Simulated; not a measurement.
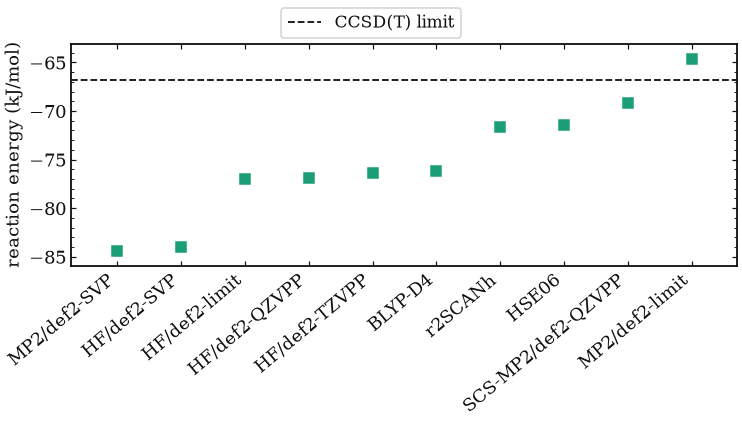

Electronic reaction energy of BSi₂H₇Se (B[Se][SiH2][SiH3]) + CH₅NS (NCS) → CH₆BNS (BNCS) + Si₂H₆Se ([SiH3][SiH2][SeH]) (SMILES in brackets) at several levels (functionals in def2-TZVPP unless a basis is named), isolated molecules at PBE0-D4 triple-zeta geometries, minima by their frequencies, no zero-point or thermal terms. The line is frozen-core CCSD(T) at the basis limit (MP2 extrapolated from triple and quadruple zeta, plus CCSD(T) less MP2 in a smaller set). No dispersion term is added to r2SCANh and HSE06. The distance of MP2/def2-SVP, HF/def2-SVP and SCS-MP2/def2-QZVPP to the limit includes basis error.

Question: Which level comes closest to the line (CCSD(T) limit), and which misses most?

Answer: Closest MP2/def2-limit (−64.6 kJ/mol), against −66.8 kJ/mol; farthest MP2/def2-SVP (−84.4 kJ/mol).

Question: Give the values.

Answer:
| level | kJ/mol | less CCSD(T) limit |
| --- | --- | --- |
| MP2/def2-SVP | −84.4 | −17.6 |
| HF/def2-SVP | −84.0 | −17.2 |
| HF/def2-limit | −77.0 | −10.2 |
| HF/def2-QZVPP | −76.9 | −10.1 |
| HF/def2-TZVPP | −76.4 | −9.6 |
| BLYP-D4 | −76.2 | −9.4 |
| r2SCANh | −71.7 | −4.9 |
| HSE06 | −71.4 | −4.7 |
| SCS-MP2/def2-QZVPP | −69.2 | −2.4 |
| MP2/def2-limit | −64.6 | 2.2 |
| CCSD(T) limit | −66.8 | 0.0 |

Caveats: no scalar relativity up to krypton; outer-core shells are correlated without core-valence functions, which makes the correlated values less sure; one conformer of each flexible molecule.
